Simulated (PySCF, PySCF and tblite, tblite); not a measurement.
# C₇H₉N: a scan of pyramidal angle

Aim: follow energy and NMR parameters of C₇H₉N (`C#CC1=CCNCC1`) along pyramidal angle.

Programs: PySCF 2.14.0 with density-fitted response routines of our own, and tblite 0.8.0. All values are computed, except where a source is named. Atoms count from 0 throughout.

### 1 The starting structure

17 atoms, charge 0, multiplicity 1; geometry from: force field or distance geometry start.

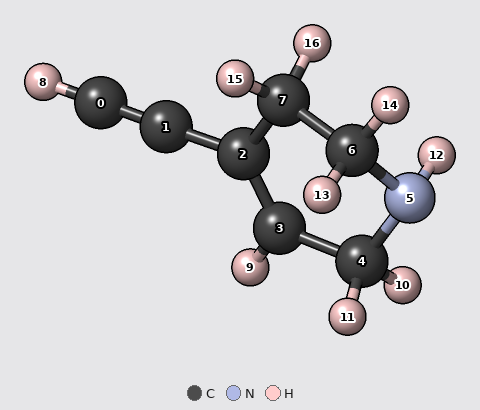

The starting geometry (carbon dark grey, nitrogen light blue, hydrogen pink), atoms numbered.

### 2 GFN2-xTB relaxation, start minimum

Job settings and geometry (Å):

```
{"job": {"xc": "GFN2-xTB", "basis": "xTB", "kind": "relax"}, "charge": 0, "multiplicity": 1}
C      3.486900     0.217800    -0.288000
C      2.281100     0.121900    -0.203800
C      0.879600    -0.004900    -0.078400
C      0.256600    -1.115600    -0.506800
C     -1.225500    -1.335500    -0.398800
N     -1.909400    -0.377700     0.468400
C     -1.435900     0.989800     0.195700
C      0.071600     1.149000     0.482900
H      4.541200     0.307800    -0.369300
H      0.829700    -1.936700    -0.929100
H     -1.422200    -2.345200    -0.029400
H     -1.661200    -1.288500    -1.410400
H     -1.680000    -0.614700     1.445800
H     -1.657800     1.253600    -0.843600
H     -1.999900     1.697300     0.829500
H      0.402700     2.095000     0.060400
H      0.235800     1.198700     1.565000
```

Started as:

```bash
OMP_NUM_THREADS=1 python ens_run.py task.json out
```

This one command runs the whole study; its stages follow in the order run.

What it wrote:

```text
step      E/eV     max force
  0    -609.67344    1.200
  1    -609.67362    2.635
  2    -609.70379    0.595
  3    -609.71217    0.372
  4    -609.72043    0.277
  5    -609.72701    0.172
  6    -609.72882    0.140
  7    -609.73149    0.101
  8    -609.73239    0.071
  9    -609.73291    0.062
 10    -609.73324    0.058
 11    -609.73370    0.059
 12    -609.73416    0.062
 13    -609.73456    0.050
 14    -609.73483    0.042
 15    -609.73505    0.036
 16    -609.73527    0.039
 17    -609.73553    0.047
 18    -609.73582    0.046
 19    -609.73611    0.050
 20    -609.73639    0.041
 21    -609.73663    0.036
 22    -609.73681    0.036
 23    -609.73697    0.040
 24    -609.73712    0.037
 25    -609.73730    0.039
 26    -609.73751    0.052
 27    -609.73774    0.047
 28    -609.73795    0.038
 29    -609.73811    0.028
 30    -609.73821    0.021
 31    -609.73826    0.015
 32    -609.73831    0.017
 33    -609.73835    0.015
 34    -609.73839    0.018
 35    -609.73843    0.016
 36    -609.73846    0.011
 37    -609.73848    0.011
 38    -609.73850    0.012
 39    -609.73852    0.013
 40    -609.73854    0.010
 41    -609.73855    0.012
 42    -609.73857    0.011
 43    -609.73859    0.012
 44    -609.73860    0.010
 45    -609.73861    0.009
 46    -609.73863    0.010
 47    -609.73864    0.011
 48    -609.73865    0.011
 49    -609.73866    0.007
 50    -609.73867    0.007
 51    -609.73867    0.005
 52    -609.73867    0.008
 53    -609.73868    0.007
 54    -609.73868    0.004
 55    -609.73869    0.004
 56    -609.73869    0.005
 57    -609.73870    0.009
 58    -609.73870    0.011
 59    -609.73872    0.011
 60    -609.73873    0.012
 61    -609.73875    0.010
 62    -609.73877    0.010
 63    -609.73878    0.009
 64    -609.73879    0.009
 65    -609.73879    0.015
 66    -609.73880    0.026
 67    -609.73881    0.009
 68    -609.73881    0.010
 69    -609.73882    0.006
 70    -609.73882    0.005
 71    -609.73883    0.008
 72    -609.73883    0.009
 73    -609.73883    0.005
 74    -609.73883    0.002
```

Gain 0.065 eV; displacement 0.06 Å root mean square.

### 3 Relaxed scan, pyramidal angle

Job settings and geometry (Å):

```
{"job": {"xc": "GFN2-xTB", "basis": "xTB", "coordinate": [["t", [12, 4, 6, 5], 0.3333333333333333], ["t", [4, 6, 12, 5], 0.3333333333333333], ["t", [6, 12, 4, 5], 0.3333333333333333]], "kind": "drive"}, "charge": 0, "multiplicity": 1}
C      3.449101     0.289177    -0.286688
C      2.262388     0.122281    -0.211262
C      0.859742    -0.034410    -0.103579
C      0.244974    -1.148926    -0.503318
C     -1.240293    -1.333958    -0.385840
N     -1.897535    -0.353352     0.462134
C     -1.396710     0.981329     0.192320
C      0.099895     1.122535     0.496061
H      4.487146     0.420695    -0.361540
H      0.803736    -1.959684    -0.948254
H     -1.465075    -2.334353    -0.005131
H     -1.686986    -1.261031    -1.388095
H     -1.725235    -0.579844     1.437994
H     -1.577509     1.188926    -0.866501
H     -1.974757     1.694293     0.785702
H      0.484942     2.063567     0.096709
H      0.265178     1.134784     1.579378
```

What it wrote:

```text
point  coordinate     E/eV
  0    -35.000     -609.73879
  1    -26.000     -609.67409
  2    -13.500     -609.52977
  3      0.100     -609.46800
  4     13.400     -609.53328
  5     25.600     -609.64626
  6     34.600     -609.67992
  7     42.000     -609.58102
```

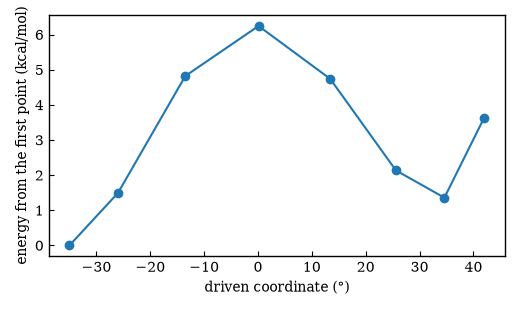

Energy along the scan.

### 4 Relaxed scan, pyramidal angle

job is that of step 3.

What it wrote:

```text
point  coordinate     E/eV
  0    -42.200     -609.65927
```

### 5 Shieldings, coordinate held at 42: B3LYP/pcSseg-1 in dimethylsulfoxide

Job settings and geometry (Å):

```
{"job": {"kind": "nmr", "xc": "B3LYP", "basis": "pcSseg-1", "solvent": "dimethylsulfoxide", "every": 1, "pop": false}, "charge": 0, "multiplicity": 1}
C      3.480423     0.337331    -0.446276
C      2.308043     0.144686    -0.271328
C      0.919129    -0.034208    -0.072791
C      0.292288    -1.153651    -0.435176
C     -1.178953    -1.346496    -0.245089
N     -1.727070    -0.403987     0.738354
C     -1.326878     0.939919     0.308236
C      0.168521     1.103517     0.565371
H      4.506932     0.489171    -0.600431
H      0.827265    -1.964538    -0.908130
H     -1.371876    -2.362493     0.116398
H     -1.669082    -1.249228    -1.231969
H     -2.728728    -0.428790     0.549421
H     -1.536188     1.109087    -0.760732
H     -1.887158     1.675948     0.891017
H      0.525359     2.057119     0.170302
H      0.355014     1.093008     1.642619
```

What it wrote:

```text
coarse grid: 14248 points
cycle   1  E = -326.6751944893  dE =  1.137e+00  |g| = 4.591e-01  |ddm| = 4.011e+00
cycle   2  E = -326.6772429295  dE = -2.048e-03  |g| = 4.634e-01  |ddm| = 1.017e+00
cycle   3  E = -326.7291591396  dE = -5.192e-02  |g| = 7.748e-02  |ddm| = 5.069e-01
cycle   4  E = -326.7302436989  dE = -1.085e-03  |g| = 2.504e-02  |ddm| = 8.813e-02
cycle   5  E = -326.7303795820  dE = -1.359e-04  |g| = 5.691e-03  |ddm| = 2.607e-02
cycle   6  E = -326.7303850880  dE = -5.506e-06  |g| = 2.449e-03  |ddm| = 6.607e-03
final grid: 137800 points
cycle   7  E = -326.7963735734  dE = -3.806e-05  |g| = 8.004e-03  |ddm| = 4.466e-02
cycle   8  E = -326.7963509713  dE =  2.260e-05  |g| = 1.234e-02  |ddm| = 1.801e-02
cycle   9  E = -326.7963889050  dE = -3.793e-05  |g| = 2.524e-03  |ddm| = 1.138e-02
cycle  10  E = -326.7963904251  dE = -1.520e-06  |g| = 3.154e-04  |ddm| = 2.065e-03
cycle  11  E = -326.7963904472  dE = -2.205e-08  |g| = 7.885e-05  |ddm| = 4.062e-04
cycle  12  E = -326.7963904487  dE = -1.499e-09  |g| = 2.515e-05  |ddm| = 1.030e-04
cycle  13  E = -326.7963904488  dE = -1.455e-10  |g| = 8.524e-06  |ddm| = 2.813e-05
converged SCF energy = -326.7963904488

GIAO shielding tensors (ppm)
atom      isotropic    diamagn.    paramagn.     s11        s22        s33       span
  0 C       98.953     258.132    -159.179     39.482     49.065    208.311    168.829
  1 C       92.337     248.639    -156.301    -17.220     -5.104    299.335    316.556
  2 C       56.758     262.310    -205.552    -48.312     63.657    154.929    203.240
  3 C       33.622     250.471    -216.849    -86.474     38.900    148.440    234.914
  4 C      126.823     245.411    -118.588    103.666    130.323    146.481     42.815
  5 N      209.617     317.084    -107.467    183.774    206.906    238.172     54.398
  6 C      130.032     246.468    -116.436    107.514    128.799    153.783     46.269
  7 C      146.732     244.101     -97.369    134.664    149.351    156.182     21.518
  8 H       28.923      33.671      -4.748     24.824     24.934     37.010     12.186
  9 H       25.186      31.162      -5.976     23.593     23.817     28.148      4.555
 10 H       28.062      27.709       0.353     23.795     26.571     33.820     10.025
 11 H       27.993      28.966      -0.973     23.621     26.893     33.464      9.843
 12 H       30.131      29.506       0.625     21.959     28.306     40.129     18.169
 13 H       29.024      30.749      -1.725     24.603     28.402     34.066      9.463
 14 H       28.567      28.720      -0.153     24.262     27.419     34.019      9.757
 15 H       29.786      29.106       0.680     25.462     29.268     34.629      9.167
 16 H       29.335      28.564       0.771     25.961     27.881     34.162      8.201
```

Run time: 18 s. Hardware: 1 thread of Intel Xeon 6975P-C, shared host; peak memory 0.91 GiB.

This run: HOMO -6.48 eV, LUMO -0.80 eV; dipole 2.43 D.

### 6 Shieldings, coordinate held at 0.1: B3LYP/pcSseg-1 in dimethylsulfoxide

Job settings and geometry (Å):

```
{"job": {"kind": "nmr", "xc": "B3LYP", "basis": "pcSseg-1", "solvent": "dimethylsulfoxide", "every": 1, "pop": false}, "charge": 0, "multiplicity": 1}
C      3.458668     0.342978    -0.442703
C      2.281807     0.156217    -0.292929
C      0.894058    -0.028184    -0.089279
C      0.274659    -1.141911    -0.486175
C     -1.191275    -1.381542    -0.296907
N     -1.818934    -0.313207     0.416014
C     -1.330929     1.013599     0.208010
C      0.153625     1.091281     0.593558
H      4.488125     0.490548    -0.578966
H      0.819942    -1.924409    -0.994783
H     -1.333837    -2.320846     0.249592
H     -1.641035    -1.527294    -1.302811
H     -2.576974    -0.497009     1.037865
H     -1.429691     1.299015    -0.853525
H     -1.917254     1.714647     0.803960
H      0.581233     2.054658     0.307346
H      0.258595     0.982561     1.676917
```

What it wrote:

```text
coarse grid: 14248 points
cycle   1  E = -326.6650987657  dE =  1.197e+00  |g| = 4.800e-01  |ddm| = 4.017e+00
cycle   2  E = -326.6596308057  dE =  5.468e-03  |g| = 5.196e-01  |ddm| = 1.137e+00
cycle   3  E = -326.7231203982  dE = -6.349e-02  |g| = 7.857e-02  |ddm| = 6.355e-01
cycle   4  E = -326.7242707294  dE = -1.150e-03  |g| = 2.397e-02  |ddm| = 9.673e-02
cycle   5  E = -326.7243981930  dE = -1.275e-04  |g| = 4.924e-03  |ddm| = 2.654e-02
cycle   6  E = -326.7244025824  dE = -4.389e-06  |g| = 1.641e-03  |ddm| = 6.266e-03
final grid: 137800 points
cycle   7  E = -326.7902521036  dE = -4.137e-05  |g| = 6.657e-03  |ddm| = 4.437e-02
cycle   8  E = -326.7902463584  dE =  5.745e-06  |g| = 8.261e-03  |ddm| = 1.654e-02
cycle   9  E = -326.7902633831  dE = -1.702e-05  |g| = 6.318e-04  |ddm| = 9.395e-03
cycle  10  E = -326.7902634688  dE = -8.571e-08  |g| = 2.596e-04  |ddm| = 9.213e-04
cycle  11  E = -326.7902634843  dE = -1.552e-08  |g| = 8.822e-05  |ddm| = 2.892e-04
cycle  12  E = -326.7902634861  dE = -1.818e-09  |g| = 2.685e-05  |ddm| = 8.884e-05
cycle  13  E = -326.7902634863  dE = -1.426e-10  |g| = 1.025e-05  |ddm| = 2.637e-05
converged SCF energy = -326.7902634863

GIAO shielding tensors (ppm)
atom      isotropic    diamagn.    paramagn.     s11        s22        s33       span
  0 C      100.057     258.158    -158.100     41.200     50.646    208.326    167.126
  1 C       91.630     249.408    -157.778    -18.758     -5.559    299.208    317.965
  2 C       57.177     261.807    -204.630    -45.444     61.588    155.388    200.833
  3 C       32.712     251.729    -219.017    -88.764     36.807    150.093    238.857
  4 C      132.563     241.915    -109.352    110.551    137.947    149.193     38.641
  5 N      244.364     323.836     -79.472    188.873    258.289    285.931     97.059
  6 C      137.892     243.033    -105.141    118.624    142.303    152.749     34.124
  7 C      144.997     244.567     -99.570    128.931    151.915    154.146     25.215
  8 H       28.944      33.781      -4.837     24.849     24.953     37.030     12.180
  9 H       25.234      31.254      -6.020     23.634     24.048     28.022      4.388
 10 H       27.754      27.347       0.408     23.722     26.221     33.320      9.599
 11 H       27.473      26.941       0.532     21.650     26.718     34.051     12.401
 12 H       30.534      31.690      -1.156     21.337     28.059     42.206     20.869
 13 H       28.811      29.256      -0.445     23.111     28.422     34.901     11.790
 14 H       28.605      28.085       0.519     24.067     27.749     33.997      9.930
 15 H       29.917      29.436       0.481     25.470     29.421     34.861      9.390
 16 H       29.525      29.012       0.513     26.410     27.802     34.363      7.953
```

It took 18 s on 1 thread of Intel Xeon 6975P-C, shared host; peak memory 1 GiB.

This run: HOMO -5.55 eV, LUMO -0.72 eV; dipole 2.03 D.

### 7 Shieldings, coordinate held at -42.2: B3LYP/pcSseg-1 in dimethylsulfoxide

Job settings and geometry (Å):

```
{"job": {"kind": "nmr", "xc": "B3LYP", "basis": "pcSseg-1", "solvent": "dimethylsulfoxide", "every": 1, "pop": false}, "charge": 0, "multiplicity": 1}
C      3.444108     0.285975    -0.277132
C      2.257978     0.118926    -0.194873
C      0.855499    -0.035525    -0.091570
C      0.233626    -1.142992    -0.497366
C     -1.250047    -1.321716    -0.386387
N     -1.932897    -0.357937     0.484279
C     -1.402447     0.974435     0.178102
C      0.085368     1.115684     0.502347
H      4.481664     0.416537    -0.356726
H      0.785449    -1.959700    -0.940240
H     -1.474694    -2.328595    -0.019041
H     -1.695178    -1.242626    -1.388806
H     -1.528251    -0.551606     1.402270
H     -1.571347     1.165130    -0.885976
H     -1.981609     1.706764     0.749073
H      0.470469     2.059612     0.110180
H      0.234725     1.128201     1.588534
```

What it wrote:

```text
coarse grid: 14248 points
cycle   1  E = -326.6763811753  dE =  1.132e+00  |g| = 4.562e-01  |ddm| = 3.993e+00
cycle   2  E = -326.6829573410  dE = -6.576e-03  |g| = 4.398e-01  |ddm| = 9.997e-01
cycle   3  E = -326.7296852941  dE = -4.673e-02  |g| = 7.414e-02  |ddm| = 4.877e-01
cycle   4  E = -326.7306500900  dE = -9.648e-04  |g| = 2.611e-02  |ddm| = 8.996e-02
cycle   5  E = -326.7307852669  dE = -1.352e-04  |g| = 9.947e-03  |ddm| = 3.081e-02
cycle   6  E = -326.7308026720  dE = -1.741e-05  |g| = 5.187e-03  |ddm| = 1.150e-02
cycle   7  E = -326.7308092265  dE = -6.554e-06  |g| = 6.770e-04  |ddm| = 4.189e-03
final grid: 137800 points
cycle   8  E = -326.7967568738  dE = -4.296e-05  |g| = 5.987e-03  |ddm| = 5.312e-02
cycle   9  E = -326.7967538760  dE =  2.998e-06  |g| = 6.987e-03  |ddm| = 1.338e-02
cycle  10  E = -326.7967660369  dE = -1.216e-05  |g| = 6.681e-04  |ddm| = 7.573e-03
cycle  11  E = -326.7967661333  dE = -9.639e-08  |g| = 2.698e-04  |ddm| = 9.735e-04
cycle  12  E = -326.7967661497  dE = -1.636e-08  |g| = 9.986e-05  |ddm| = 3.071e-04
cycle  13  E = -326.7967661519  dE = -2.191e-09  |g| = 3.267e-05  |ddm| = 1.025e-04
cycle  14  E = -326.7967661521  dE = -2.198e-10  |g| = 1.380e-05  |ddm| = 3.457e-05
converged SCF energy = -326.7967661521

GIAO shielding tensors (ppm)
atom      isotropic    diamagn.    paramagn.     s11        s22        s33       span
  0 C       98.863     258.389    -159.525     39.395     48.726    208.468    169.073
  1 C       92.654     249.248    -156.594    -16.285     -5.051    299.298    315.582
  2 C       56.993     263.040    -206.046    -48.931     64.449    155.461    204.392
  3 C       31.730     252.853    -221.123    -90.777     36.516    149.450    240.227
  4 C      127.945     244.160    -116.215    113.939    122.984    146.912     32.974
  5 N      211.110     323.756    -112.646    175.488    190.788    267.053     91.565
  6 C      131.694     244.983    -113.289    117.901    123.013    154.169     36.268
  7 C      147.298     246.678     -99.380    131.516    154.040    156.337     24.820
  8 H       28.929      33.896      -4.966     24.827     24.939     37.022     12.195
  9 H       25.160      31.868      -6.708     23.306     24.027     28.149      4.843
 10 H       28.241      27.953       0.288     23.598     27.156     33.970     10.372
 11 H       28.199      28.235      -0.036     23.913     27.123     33.559      9.646
 12 H       31.076      33.413      -2.337     24.912     29.638     38.678     13.766
 13 H       29.077      30.196      -1.119     24.866     28.344     34.021      9.155
 14 H       28.516      28.415       0.100     23.289     27.878     34.379     11.090
 15 H       29.807      29.748       0.059     25.736     29.059     34.625      8.889
 16 H       29.454      29.711      -0.257     26.221     28.058     34.084      7.863
```

It took 18 s on 1 thread of Intel Xeon 6975P-C, shared host; peak memory 1 GiB.

In short: HOMO -6.53 eV, LUMO -0.81 eV; dipole 0.61 D.

### 8 Shieldings, coordinate held at 25.6: B3LYP/pcSseg-1 in dimethylsulfoxide

Job settings and geometry (Å):

```
{"job": {"kind": "nmr", "xc": "B3LYP", "basis": "pcSseg-1", "solvent": "dimethylsulfoxide", "every": 1, "pop": false}, "charge": 0, "multiplicity": 1}
C      3.469380     0.347834    -0.457008
C      2.295283     0.154324    -0.295094
C      0.908401    -0.030045    -0.086905
C      0.286571    -1.148707    -0.461417
C     -1.176907    -1.376589    -0.260750
N     -1.757430    -0.348345     0.564534
C     -1.322943     0.992029     0.262388
C      0.168050     1.095989     0.582501
H      4.496874     0.500174    -0.602838
H      0.827886    -1.943818    -0.953843
H     -1.332772    -2.343857     0.231446
H     -1.648867    -1.445298    -1.265437
H     -2.748567    -0.455198     0.721143
H     -1.481269     1.259365    -0.800170
H     -1.891923     1.692751     0.877192
H      0.566338     2.057261     0.251052
H      0.314316     1.023110     1.663454
```

What it wrote:

```text
coarse grid: 14248 points
cycle   1  E = -326.6733768321  dE =  1.174e+00  |g| = 4.724e-01  |ddm| = 4.018e+00
cycle   2  E = -326.6703553841  dE =  3.021e-03  |g| = 5.008e-01  |ddm| = 1.080e+00
cycle   3  E = -326.7298804209  dE = -5.953e-02  |g| = 8.009e-02  |ddm| = 5.678e-01
cycle   4  E = -326.7310640266  dE = -1.184e-03  |g| = 2.425e-02  |ddm| = 9.257e-02
cycle   5  E = -326.7311938753  dE = -1.298e-04  |g| = 5.029e-03  |ddm| = 2.628e-02
cycle   6  E = -326.7311985463  dE = -4.671e-06  |g| = 1.705e-03  |ddm| = 5.847e-03
final grid: 137800 points
cycle   7  E = -326.7972840019  dE = -4.122e-05  |g| = 6.747e-03  |ddm| = 4.478e-02
cycle   8  E = -326.7972777599  dE =  6.242e-06  |g| = 8.432e-03  |ddm| = 1.549e-02
cycle   9  E = -326.7972955887  dE = -1.783e-05  |g| = 9.629e-04  |ddm| = 8.811e-03
cycle  10  E = -326.7972957626  dE = -1.739e-07  |g| = 4.490e-04  |ddm| = 1.072e-03
cycle  11  E = -326.7972958094  dE = -4.681e-08  |g| = 1.066e-04  |ddm| = 4.145e-04
cycle  12  E = -326.7972958120  dE = -2.651e-09  |g| = 3.058e-05  |ddm| = 1.084e-04
cycle  13  E = -326.7972958122  dE = -1.776e-10  |g| = 7.981e-06  |ddm| = 2.807e-05
converged SCF energy = -326.7972958122

GIAO shielding tensors (ppm)
atom      isotropic    diamagn.    paramagn.     s11        s22        s33       span
  0 C       99.577     258.100    -158.524     40.306     49.885    208.539    168.232
  1 C       91.914     248.979    -157.065    -18.241     -5.300    299.284    317.525
  2 C       57.588     262.005    -204.417    -45.527     62.730    155.559    201.086
  3 C       33.765     251.046    -217.282    -86.901     39.360    148.834    235.735
  4 C      130.894     243.372    -112.479    109.349    136.704    146.628     37.278
  5 N      221.950     320.688     -98.738    192.016    214.061    259.773     67.757
  6 C      135.858     244.543    -108.685    116.768    137.772    153.033     36.265
  7 C      145.529     244.117     -98.588    132.600    149.677    154.311     21.711
  8 H       28.943      33.709      -4.766     24.844     24.943     37.041     12.197
  9 H       25.234      31.095      -5.861     23.586     23.976     28.140      4.553
 10 H       27.854      27.361       0.493     23.570     26.289     33.702     10.132
 11 H       27.703      27.662       0.041     22.809     26.538     33.760     10.951
 12 H       30.432      30.208       0.224     21.305     28.720     41.272     19.966
 13 H       28.909      29.756      -0.847     23.930     28.210     34.587     10.657
 14 H       28.644      28.347       0.298     24.285     27.466     34.181      9.897
 15 H       29.836      29.189       0.647     25.386     29.374     34.748      9.363
 16 H       29.357      28.677       0.680     26.087     27.728     34.256      8.168
```

Wall time 19 s (1 thread of Intel Xeon 6975P-C, shared host); peak memory 0.9 GiB.

Key values: HOMO -5.96 eV, LUMO -0.75 eV; dipole 2.18 D.

[end of part 1 of 4]
